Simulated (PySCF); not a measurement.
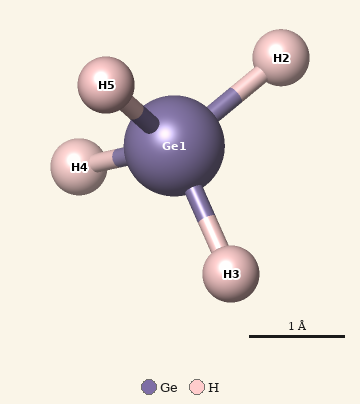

**Figure 1.** The structure (ball-and-stick view, seen on its broad side; atoms are numbered from 1 in the order of the input). Sticks mark near contacts. Bond lengths as drawn: Ge–H 1.53 Å.

# GeH4: single-point calculation

GeH4, SMILES [GeH4], computed with B3LYP/6-31G*, RKS (PySCF 2.14.0).

The geometry was optimised with PBE0-D4/def2-TZVP.

### Input (calc.py)
```python
from pyscf import gto, dft

mol = gto.Mole()
mol.atom = '''
Ge      -0.002178       0.000045      -0.016998
H        1.148255      -0.773833       0.640312
H       -1.217577       0.002755       0.919629
H       -0.379860      -0.673139      -1.343168
H        0.440376       1.444657      -0.284847
'''
mol.basis = '6-31g*'
mol.max_memory = 1860
mol.charge = 0
mol.verbose = 3
mol.build()

ks = dft.RKS(mol)
ks.xc = 'b3lyp'
ks.grids.level = 5
ks.conv_tol = 1e-10
ks.kernel()
if not ks.converged:
    ks = ks.newton().run(ks.mo_coeff, ks.mo_occ)

e_tot = ks.e_tot
print('E(%s) = %.9f' % ('B3LYP', e_tot))
```

Run on 1 thread of Arm Neoverse V2, 24 GiB of memory available, shared host.

Launched with:
```bash
OMP_NUM_THREADS=1 python calc.py
```

### Log
```
converged SCF energy = -2079.14816501336
E(B3LYP) = -2079.148165013
```

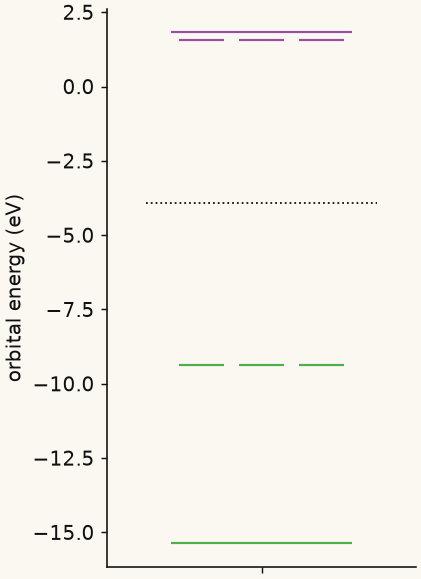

**Figure 2.** Orbital energies near the frontier; the dotted line parts filled from empty levels, and levels within 0.02 eV of each other stand side by side. Highest filled −9.38 eV, lowest empty 1.57 eV, 10.95 eV apart.

### Key numbers

| quantity | value |
| --- | --- |
| outcome | converged |
| total energy | −2079.148165 hartree |
| basis functions | 40 |
| HOMO | −9.38 eV |
| LUMO | 1.57 eV |
| dipole moment | 0.00 D |
| wall time | 3.6 s |
| peak memory | 0.25 GiB |
